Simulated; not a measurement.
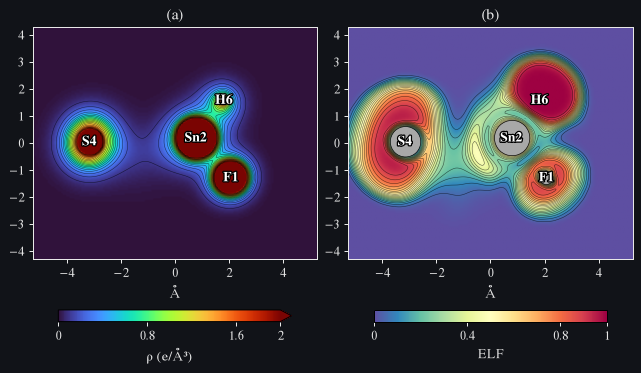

ClFH4SSn2. (a) electron density; (b) ELF on the plane of atoms F1, Sn2 and H6. Grey discs cover the atomic cores in the ELF map.

Core potentials replace the inner electrons of Sn.

All numbers below come from RKS LDA/def2-SVP.

| atom | x (Å) | y (Å) | z (Å) |
| --- | --- | --- | --- |
| F | -0.2755 | -1.2810 | 2.2045 |
| Sn | -0.6526 | 0.3589 | 1.2403 |
| Cl | 1.2581 | 1.6941 | 1.6751 |
| S | 1.1021 | 1.7747 | -1.9996 |
| Sn | -0.3373 | -0.0721 | -1.4705 |
| H | -1.9364 | 1.0771 | 2.1378 |
| H | 0.4100 | -1.6043 | -1.6923 |
| H | 1.4877 | 1.8543 | -0.6742 |
| H | -1.8024 | 0.0706 | -2.3529 |

### Read the bonding off the picture.

- The plane passes through F, Sn, S and H nuclei.
- Sn–F (1.94 Å): ρ is about 0.74 e/Å³ halfway; the ELF peaks at about 0.80 in the valence shell of F, 0.5 Å from its nucleus, and drops to about 0.10 between the two atoms.
- Sn–H (1.72 Å): the density is about 1.1 e/Å³ at the midpoint; the ELF climbs to about 1 towards the hydrogen.
- The ELF also peaks beside F1 and S4, away from the bonds: lone-pair regions.

The LDA/def2-SVP relaxation behind this (9 atoms in its input) took 87 s on 2 threads of Intel Xeon Platinum 8259CL (Skylake/Cascade Lake), with a peak memory of 0.28 GiB. The host was shared, so the time is rough. The program was a development build.
